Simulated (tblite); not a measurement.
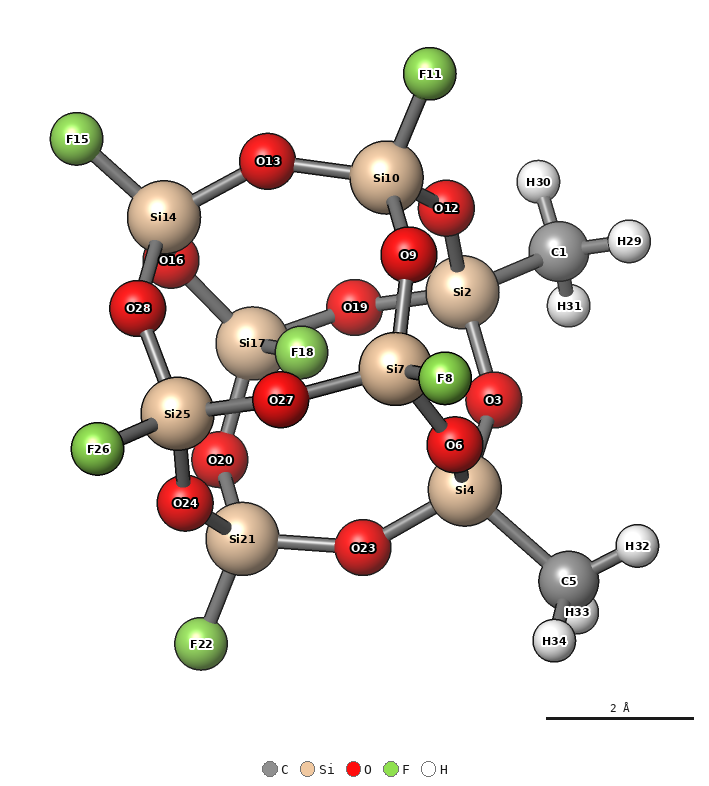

Fig. 1: The structure as given in the input (ball-and-stick view, seen at a tilt; atoms are numbered from 1 in the order of the input). Bond lengths as drawn: C–H 1.09 to 1.10 Å, C–Si 1.88 to 1.89 Å, F–Si 1.60 to 1.63 Å and O–Si 1.63 to 1.69 Å.

Geometry relaxation, with input and output: C$_{2}$H$_{6}$F$_{6}$O$_{12}$Si$_{8}$ (part 1 of 3)

C$_{2}$H$_{6}$F$_{6}$O$_{12}$Si$_{8}$, computed with GFN2-xTB geometry optimisation, gas phase (tblite 0.8.0).

Input file:
```
{"job": {"kind": "relax", "xc": "GFN2-xTB", "basis": "xTB"}, "charge": 0, "multiplicity": 1}
C      4.151600     0.451000     0.111300
Si     2.280100     0.461000    -0.007900
O      1.696300    -1.100100     0.106300
Si     0.355700    -2.094700     0.134100
C      0.962100    -3.863100     0.422700
O     -0.624200    -1.674700     1.392900
Si    -1.555600    -0.498200     2.050900
F     -2.150000    -1.101200     3.415400
O     -0.685600     0.821400     2.466300
Si     0.241000     2.026000     1.868600
F      0.709500     2.921000     3.110300
O      1.627000     1.428600     1.180700
O     -0.630500     3.024400     0.880300
Si    -1.509300     3.086700    -0.521400
F     -2.045400     4.585600    -0.724500
O     -0.520200     2.711000    -1.821600
Si     0.220000     1.240200    -1.972500
F     -0.398400     0.641900    -0.586800
O      1.798700     1.082300    -1.502500
O     -0.457500     0.087000    -2.938500
Si    -1.419200    -1.148300    -2.316600
F     -1.889500    -2.069600    -3.538000
O     -0.503800    -2.066200    -1.276400
O     -2.753800    -0.503500    -1.592600
Si    -3.262400     0.477600    -0.356300
F     -4.871600     0.462300    -0.408900
O     -2.832800    -0.127100     1.101000
O     -2.806500     2.059100    -0.505800
H      4.476000     0.052000     1.074200
H      4.546300     1.467100     0.016100
H      4.585900    -0.163300    -0.680000
H      1.521300    -3.928500     1.356700
H      1.616900    -4.174600    -0.400900
H      0.119600    -4.555200     0.474000
```

The first line tells a small driver script what to run in tblite; the rest is the geometry in Å.

Machine: 2 CPU threads, shared host.

Run as:
```bash
OMP_NUM_THREADS=2 python <driver script> task.json out
```

Output:
```
step      E/eV     max force
  0   -2722.80111    1.479
  1   -2723.05457    1.063
  2   -2723.41866    1.478
  3   -2723.60705    1.127
  4   -2723.69548    0.593
  5   -2723.72174    0.375
  6   -2723.74730    0.321
  7   -2723.76075    0.344
  8   -2723.77015    0.208
  9   -2723.77517    0.162
 10   -2723.78015    0.151
 11   -2723.78410    0.113
 12   -2723.78670    0.075
 13   -2723.78819    0.080
 14   -2723.78923    0.070
 15   -2723.79012    0.060
 16   -2723.79093    0.054
 17   -2723.79165    0.060
 18   -2723.79224    0.058
 19   -2723.79267    0.039
 20   -2723.79297    0.037
 21   -2723.79323    0.037
 22   -2723.79349    0.046
 23   -2723.79373    0.040
 24   -2723.79396    0.031
 25   -2723.79415    0.030
 26   -2723.79431    0.025
 27   -2723.79447    0.022
 28   -2723.79464    0.025
 29   -2723.79481    0.034
 30   -2723.79498    0.032
 31   -2723.79512    0.023
 32   -2723.79529    0.024
 33   -2723.79548    0.031
 34   -2723.79568    0.029
 35   -2723.79582    0.020
```

Trajectory as extended XYZ (Å, eV, eV/Å), 24 frames, from step=0 to step=35:
```
34
Properties=species:S:1:pos:R:3:forces:R:3 step=0 energy=-2722.80111
C     4.1516    0.4510    0.1113    0.1930   0.1470  -0.0600
Si    2.2801    0.4610   -0.0079   -1.1610  -0.5060   0.2930
O     1.6963   -1.1001    0.1063   -0.4200   0.6480  -0.1130
Si    0.3557   -2.0947    0.1341    0.3210   0.5740   0.1290
C     0.9621   -3.8631    0.4227    0.0550   0.0420  -0.2220
O    -0.6242   -1.6747    1.3929   -0.3870   0.7860   0.0500
Si   -1.5556   -0.4982    2.0509    0.4480  -0.2830  -0.3600
F    -2.1500   -1.1012    3.4154    0.2620   0.3170  -0.6560
O    -0.6856    0.8214    2.4663    0.0160   0.0440  -0.4610
Si    0.2410    2.0260    1.8686    0.3030  -0.4930  -0.8040
F     0.7095    2.9210    3.1103   -0.1980  -0.3390  -0.5370
O     1.6270    1.4286    1.1807   -0.8370   0.0950  -0.0280
O    -0.6305    3.0244    0.8803   -0.2540  -0.4120  -0.6000
Si   -1.5093    3.0867   -0.5214    0.2580  -0.7810   0.3310
F    -2.0454    4.5856   -0.7245    0.3690  -0.9420   0.0730
O    -0.5202    2.7110   -1.8216    0.0700  -0.5450   0.2200
Si    0.2200    1.2402   -1.9725   -0.0510  -0.5690   1.2830
F    -0.3984    0.6419   -0.5868   -0.3570  -0.3120   0.7630
O     1.7987    1.0823   -1.5025   -1.2190   0.2150  -0.5410
O    -0.4575    0.0870   -2.9385    0.0230   0.2520   0.5680
Si   -1.4192   -1.1483   -2.3166    0.6190   0.2330   1.0900
F    -1.8895   -2.0696   -3.5380    0.2720   0.5410   0.5950
O    -0.5038   -2.0662   -1.2764   -0.7980   0.9150  -0.8460
O    -2.7538   -0.5035   -1.5926    0.5000   0.2540   0.2840
Si   -3.2624    0.4776   -0.3563    0.4270  -0.0460  -0.1050
F    -4.8716    0.4623   -0.4089    0.9920   0.0300  -0.0190
O    -2.8328   -0.1271    1.1010    0.2440   0.2300  -0.4720
O    -2.8065    2.0591   -0.5058    0.6420  -0.1490   0.0360
H     4.4760    0.0520    1.0742   -0.1060   0.0960  -0.2600
H     4.5463    1.4671    0.0161   -0.0560  -0.3180   0.0230
H     4.5859   -0.1633   -0.6800   -0.0650   0.1620   0.2100
H     1.5213   -3.9285    1.3567   -0.1100  -0.0370  -0.2230
H     1.6169   -4.1746   -0.4009   -0.2340   0.0270   0.3650
H     0.1196   -4.5552    0.4740    0.2390   0.1240  -0.0080
34
Properties=species:S:1:pos:R:3:forces:R:3 step=1 energy=-2723.05457
C     4.1544    0.4531    0.1105   -0.3360   0.0270  -0.0450
Si    2.2635    0.4538   -0.0037   -0.5610   0.0000   0.0520
O     1.6903   -1.0908    0.1047   -0.4510   0.3610  -0.0740
Si    0.3603   -2.0865    0.1360   -0.1070   0.3610  -0.0790
C     0.9629   -3.8625    0.4196   -0.0740   0.2560  -0.0640
O    -0.6297   -1.6635    1.3936    0.0720   0.3120  -0.3140
Si   -1.5492   -0.5023    2.0458    0.0280   0.2560  -0.3270
F    -2.1462   -1.0967    3.4060    0.2030   0.2360  -0.5010
O    -0.6854    0.8221    2.4597    0.0200  -0.0100  -0.4430
Si    0.2454    2.0189    1.8571   -0.1520  -0.1630  -0.5270
F     0.7067    2.9162    3.1027   -0.1940  -0.3570  -0.5720
O     1.6151    1.4300    1.1803   -0.4210  -0.1150  -0.2480
O    -0.6341    3.0186    0.8717   -0.0030  -0.4680  -0.2500
Si   -1.5056    3.0755   -0.5167    0.2070  -0.6290   0.0230
F    -2.0401    4.5721   -0.7234    0.3340  -0.8380   0.0640
O    -0.5192    2.7032   -1.8184    0.0860  -0.5400   0.2370
Si    0.2192    1.2321   -1.9542   -0.5060  -0.3400   0.8270
F    -0.4035    0.6375   -0.5760   -0.3740  -0.3960   0.9130
O     1.7813    1.0853   -1.5102   -0.6170   0.0320  -0.1080
O    -0.4572    0.0906   -2.9304    0.0420   0.2200   0.5670
Si   -1.4104   -1.1449   -2.3010    0.1850   0.5060   0.3900
F    -1.8856   -2.0618   -3.5295    0.2910   0.5740   0.6480
O    -0.5152   -2.0531   -1.2884   -0.1180   0.4620   0.0380
O    -2.7467   -0.4999   -1.5886    0.4290   0.2260   0.2620
Si   -3.2563    0.4770   -0.3578    0.5300   0.0630  -0.1700
F    -4.8574    0.4627   -0.4092    0.7370   0.0310  -0.0310
O    -2.8293   -0.1238    1.0942    0.3910   0.1100  -0.2180
O    -2.7974    2.0570   -0.5052    0.4630  -0.2550   0.0410
H     4.4745    0.0534    1.0705   -0.0690   0.0590  -0.1530
H     4.5455    1.4626    0.0164   -0.0010  -0.1060  -0.0010
H     4.5850   -0.1610   -0.6770   -0.0230   0.0900   0.1010
H     1.5197   -3.9291    1.3535   -0.0780  -0.0260  -0.1740
H     1.6136   -4.1742   -0.3957   -0.0810  -0.0310   0.1540
H     0.1230   -4.5535    0.4739    0.1500   0.0910  -0.0180
34
Properties=species:S:1:pos:R:3:forces:R:3 step=2 energy=-2723.41866
C     4.1452    0.4559    0.1081   -0.7860  -0.0790  -0.0330
Si    2.2287    0.4471    0.0019    0.4450   0.7020  -0.3700
O     1.6691   -1.0698    0.1006   -0.3700  -0.1490  -0.0290
Si    0.3608   -2.0664    0.1349   -0.5150  -0.1670  -0.2430
C     0.9611   -3.8530    0.4144   -0.2150   0.4710   0.0850
O    -0.6323   -1.6424    1.3833    0.4780  -0.2290  -0.5590
Si   -1.5423   -0.4971    2.0297   -0.2420   0.6710  -0.2770
F    -2.1357   -1.0843    3.3800    0.0470   0.0660  -0.1330
O    -0.6845    0.8223    2.4383    0.0240  -0.0130  -0.2790
Si    0.2440    2.0068    1.8282   -0.7290   0.1800   0.0280
F     0.6973    2.8993    3.0757   -0.1320  -0.2450  -0.4500
O     1.5895    1.4272    1.1713    0.3170  -0.3390  -0.5040
O    -0.6375    2.9969    0.8551    0.2840  -0.3160   0.2310
Si   -1.4950    3.0434   -0.5115    0.2040  -0.2790  -0.4320
F    -2.0237    4.5306   -0.7202    0.1990  -0.4540   0.0090
O    -0.5153    2.6772   -1.8073   -0.0120  -0.2670   0.1950
Si    0.2009    1.2128   -1.9085   -0.9160  -0.0810   0.2710
F    -0.4212    0.6196   -0.5342   -0.3360  -0.4310   0.9470
O     1.7439    1.0893   -1.5210    0.4030  -0.2150   0.5150
O    -0.4555    0.1015   -2.9032   -0.0210   0.0930   0.3050
Si   -1.3958   -1.1242   -2.2731   -0.3490   0.8440  -0.5840
F    -1.8720   -2.0348   -3.4991    0.2010   0.4370   0.4320
O    -0.5298   -2.0251   -1.2982    0.8380  -0.3660   1.1620
O    -2.7252   -0.4887   -1.5758    0.1640   0.1420   0.0940
Si   -3.2322    0.4785   -0.3651    0.5440   0.1300  -0.0120
F    -4.8187    0.4642   -0.4105    0.2090   0.0380  -0.0600
O    -2.8125   -0.1170    1.0805    0.3050   0.0140  -0.0150
O    -2.7728    2.0461   -0.5034    0.0270  -0.3300   0.0050
H     4.4707    0.0567    1.0618   -0.0860   0.0000   0.0120
H     4.5447    1.4547    0.0166   -0.0080   0.1430  -0.0330
H     4.5833   -0.1558   -0.6707   -0.0440  -0.0100  -0.0540
H     1.5155   -3.9305    1.3446   -0.0080   0.0460  -0.0260
H     1.6077   -4.1750   -0.3856    0.1250  -0.0610  -0.1660
H     0.1313   -4.5486    0.4731   -0.0450   0.0540  -0.0310
34
Properties=species:S:1:pos:R:3:forces:R:3 step=3 energy=-2723.60705
C     4.1300    0.4571    0.1061   -0.6300  -0.0560  -0.0370
Si    2.2128    0.4524    0.0001    0.7700   0.5630  -0.5200
O     1.6506   -1.0584    0.0975   -0.1520  -0.1620  -0.0330
Si    0.3551   -2.0568    0.1317   -0.3940  -0.4150  -0.2470
C     0.9572   -3.8408    0.4118   -0.1520   0.3170   0.0850
O    -0.6288   -1.6307    1.3703    0.3140  -0.2250  -0.3190
Si   -1.5392   -0.4864    2.0152   -0.1200   0.3810  -0.2140
F    -2.1285   -1.0755    3.3617   -0.0200   0.0120   0.0070
O    -0.6835    0.8227    2.4210   -0.0260  -0.0120  -0.0600
Si    0.2334    2.0004    1.8104   -0.4350   0.0810   0.1660
F     0.6896    2.8855    3.0526   -0.0550  -0.0790  -0.2340
O     1.5778    1.4211    1.1587    0.3480  -0.1710  -0.3310
O    -0.6363    2.9795    0.8472    0.2070  -0.0300   0.2200
Si   -1.4847    3.0190   -0.5142    0.1450  -0.0640  -0.3810
F    -2.0105    4.4981   -0.7182    0.0850  -0.1270  -0.0460
O    -0.5136    2.6579   -1.7976   -0.0590  -0.0090   0.0330
Si    0.1775    1.1984   -1.8739   -0.4400  -0.0970   0.3100
F    -0.4373    0.6022   -0.4943   -0.2360  -0.3280   0.7090
O     1.7256    1.0890   -1.5211    0.4300  -0.2250   0.5640
O    -0.4551    0.1096   -2.8824   -0.0410   0.0740  -0.0250
Si   -1.3905   -1.0991   -2.2626   -0.0890   0.3210  -0.3490
F    -1.8608   -2.0118   -3.4747    0.0800   0.2370   0.1170
O    -0.5279   -2.0126   -1.2893    0.6520  -0.3040   0.8680
O    -2.7096   -0.4795   -1.5668   -0.0510   0.0580  -0.0870
Si   -3.2095    0.4809   -0.3686    0.2600   0.0820   0.1420
F    -4.7911    0.4657   -0.4123   -0.0180   0.0410  -0.0760
O    -2.7989   -0.1118    1.0701    0.1200  -0.0230   0.0880
O    -2.7573    2.0348   -0.5023   -0.1500  -0.1490  -0.0490
H     4.4666    0.0589    1.0562   -0.1550  -0.0150   0.0550
H     4.5436    1.4512    0.0164   -0.0760   0.1670  -0.0400
H     4.5811   -0.1524   -0.6672   -0.1140  -0.0330  -0.0950
H     1.5128   -3.9304    1.3387    0.0080   0.1170   0.0390
H     1.6055   -4.1760   -0.3813    0.1300   0.0020  -0.2220
H     0.1359   -4.5446    0.4722   -0.1320   0.0700  -0.0370
34
Properties=species:S:1:pos:R:3:forces:R:3 step=4 energy=-2723.69548
C     4.1131    0.4576    0.1040   -0.1020   0.0170  -0.0450
Si    2.2147    0.4618   -0.0096    0.4850   0.0660  -0.3360
O     1.6379   -1.0526    0.0947    0.0280   0.0290  -0.0640
Si    0.3477   -2.0581    0.1263    0.0150  -0.2920  -0.0360
C     0.9531   -3.8296    0.4108    0.0040  -0.0290   0.0010
O    -0.6245   -1.6248    1.3599    0.0630  -0.1140  -0.0380
Si   -1.5366   -0.4775    2.0026    0.0530  -0.0480  -0.0370
F    -2.1244   -1.0696    3.3503   -0.0180   0.0260  -0.0130
O    -0.6838    0.8230    2.4102   -0.0780  -0.0240   0.1250
Si    0.2236    1.9956    1.8013    0.0820  -0.1020   0.0710
F     0.6843    2.8765    3.0355    0.0180   0.0730  -0.0180
O     1.5742    1.4165    1.1473    0.1640   0.0290  -0.1220
O    -0.6337    2.9699    0.8441    0.0160   0.1910   0.0080
Si   -1.4760    3.0030   -0.5205    0.0070   0.0530  -0.0600
F    -2.0012    4.4769   -0.7180    0.0080   0.0930  -0.0870
O    -0.5138    2.6470   -1.7920    0.0480   0.0080  -0.1630
Si    0.1605    1.1865   -1.8443    0.0080  -0.1540   0.3960
F    -0.4508    0.5867   -0.4593   -0.1110  -0.1800   0.3760
O     1.7183    1.0858   -1.5134    0.1380  -0.1250   0.3390
O    -0.4558    0.1161   -2.8717    0.0300   0.1490  -0.1330
Si   -1.3848   -1.0825   -2.2568    0.1140  -0.1570   0.0640
F    -1.8531   -1.9946   -3.4594    0.0070   0.0700  -0.1070
O    -0.5203   -2.0070   -1.2753    0.1640  -0.0710   0.1630
O    -2.7016   -0.4731   -1.5635   -0.1030  -0.0150  -0.1860
Si   -3.1930    0.4829   -0.3673   -0.0570  -0.0250   0.1190
F    -4.7741    0.4674   -0.4148   -0.0810   0.0380  -0.0740
O    -2.7900   -0.1086    1.0647   -0.0700  -0.0450   0.1410
O    -2.7501    2.0268   -0.5028   -0.1300   0.1150  -0.0860
H     4.4608    0.0601    1.0534   -0.2400   0.0000   0.0150
H     4.5409    1.4509    0.0156   -0.1610   0.0700  -0.0320
H     4.5772   -0.1506   -0.6664   -0.1860  -0.0090  -0.0670
H     1.5111   -3.9280    1.3358   -0.0060   0.1670   0.0470
H     1.6055   -4.1759   -0.3816    0.0280   0.0950  -0.1250
H     0.1364   -4.5407    0.4710   -0.1350   0.1030  -0.0360
34
Properties=species:S:1:pos:R:3:forces:R:3 step=5 energy=-2723.72174
C     4.1080    0.4581    0.1028    0.1430   0.0360  -0.0380
Si    2.2229    0.4647   -0.0173    0.1630  -0.1110  -0.1080
O     1.6355   -1.0506    0.0929    0.0490   0.0630  -0.0710
Si    0.3466   -2.0631    0.1247    0.2040  -0.1010   0.0860
C     0.9524   -3.8278    0.4105    0.0620  -0.1450  -0.0240
O    -0.6226   -1.6253    1.3570   -0.0090  -0.0770   0.0370
Si   -1.5350   -0.4765    1.9992    0.0980  -0.1610   0.0180
F    -2.1238   -1.0678    3.3474   -0.0150   0.0210  -0.0170
O    -0.6851    0.8226    2.4099   -0.0570   0.0000   0.1430
Si    0.2230    1.9926    1.8003    0.1870  -0.0930  -0.0330
F     0.6834    2.8757    3.0313    0.0330   0.0930   0.0230
O     1.5761    1.4160    1.1426    0.0990   0.0520  -0.0840
O    -0.6330    2.9710    0.8434    0.0150   0.1530  -0.0050
Si   -1.4739    3.0002   -0.5227   -0.0170   0.0840   0.0120
F    -1.9990    4.4736   -0.7195   -0.0010   0.1190  -0.0960
O    -0.5129    2.6445   -1.7936    0.0840  -0.0690  -0.1380
Si    0.1568    1.1811   -1.8307    0.0610  -0.1400   0.3420
F    -0.4557    0.5802   -0.4450   -0.0610  -0.1180   0.2380
O     1.7187    1.0831   -1.5061   -0.0070  -0.0550   0.1610
O    -0.4553    0.1202   -2.8714    0.0370   0.1220  -0.0200
Si   -1.3816   -1.0814   -2.2542    0.1290  -0.1570   0.1120
F    -1.8513   -1.9895   -3.4577    0.0080   0.0350  -0.1310
O    -0.5161   -2.0068   -1.2698   -0.0110  -0.0130  -0.1010
O    -2.7014   -0.4719   -1.5659   -0.0730  -0.0080  -0.1410
Si   -3.1902    0.4829   -0.3650   -0.0970  -0.0330   0.0310
F    -4.7714    0.4684   -0.4166   -0.0770   0.0330  -0.0660
O    -2.7892   -0.1086    1.0657   -0.1210  -0.0410   0.1120
O    -2.7505    2.0270   -0.5043   -0.1080   0.1120  -0.0810
H     4.4553    0.0604    1.0529   -0.2470   0.0070  -0.0030
H     4.5375    1.4519    0.0149   -0.1630   0.0390  -0.0290
H     4.5731   -0.1503   -0.6673   -0.1730  -0.0040  -0.0590
H     1.5106   -3.9246    1.3359   -0.0150   0.1560   0.0320
H     1.6059   -4.1743   -0.3837   -0.0100   0.1040  -0.0710
H     0.1343   -4.5380    0.4702   -0.1110   0.0980  -0.0310
34
Properties=species:S:1:pos:R:3:forces:R:3 step=6 energy=-2723.74730
C     4.1060    0.4592    0.1008    0.2510   0.0350  -0.0310
Si    2.2341    0.4656   -0.0266   -0.1610  -0.2150   0.1720
O     1.6339   -1.0478    0.0896    0.0680   0.0310  -0.0600
Si    0.3500   -2.0697    0.1252    0.2790   0.1020   0.1230
C     0.9530   -3.8291    0.4098    0.0830  -0.1630  -0.0310
O    -0.6203   -1.6281    1.3545   -0.0340  -0.0690   0.0770
Si   -1.5316   -0.4785    1.9963    0.0730  -0.1570   0.0460
F    -2.1235   -1.0656    3.3443   -0.0160  -0.0050   0.0060
O    -0.6876    0.8224    2.4127    0.0120   0.0450   0.0940
Si    0.2257    1.9884    1.7985    0.1990  -0.0420  -0.0840
F     0.6832    2.8769    3.0275    0.0360   0.0670   0.0090
O     1.5807    1.4161    1.1357    0.0310   0.0570  -0.0310
O    -0.6312    2.9749    0.8433    0.0240   0.0540  -0.0300
Si   -1.4722    2.9995   -0.5251   -0.0180   0.0690   0.0460
F    -1.9967    4.4730   -0.7231    0.0040   0.1140  -0.1020
O    -0.5101    2.6399   -1.7977    0.0610  -0.1300   0.0040
Si    0.1534    1.1730   -1.8105    0.0550  -0.1100   0.1980
F    -0.4619    0.5710   -0.4256   -0.0060  -0.0470   0.0910
O     1.7195    1.0791   -1.4953   -0.1440   0.0280  -0.0700
O    -0.4541    0.1267   -2.8707    0.0290   0.0440   0.1660
Si   -1.3764   -1.0826   -2.2505    0.0610  -0.0570   0.0560
F    -1.8491   -1.9836   -3.4588    0.0300   0.0280  -0.1100
O    -0.5114   -2.0077   -1.2657   -0.0890  -0.0020  -0.2290
O    -2.7027   -0.4708   -1.5711   -0.0060   0.0110  -0.0500
Si   -3.1893    0.4824   -0.3627   -0.1020  -0.0380  -0.0580
F    -4.7708    0.4702   -0.4198   -0.0570   0.0240  -0.0530
O    -2.7910   -0.1096    1.0694   -0.1190  -0.0280   0.0430
O    -2.7536    2.0292   -0.5076   -0.0350   0.0830  -0.0600
H     4.4444    0.0609    1.0525   -0.1960   0.0020   0.0100
H     4.5306    1.4540    0.0135   -0.1110   0.0490  -0.0280
H     4.5654   -0.1503   -0.6697   -0.0980  -0.0200  -0.0740
H     1.5098   -3.9178    1.3367   -0.0110   0.1030   0.0180
H     1.6062   -4.1704   -0.3875   -0.0200   0.0710  -0.0300
H     0.1297   -4.5332    0.4686   -0.0730   0.0670  -0.0240
```

Time and hardware: the GFN2-xTB geometry optimisation behind this (34 atoms in its input) needed 2.9 s (wall time) on 2 threads of Arm Neoverse N1, with a peak memory of 0.18 GiB. The machine was shared, so the time is rough.
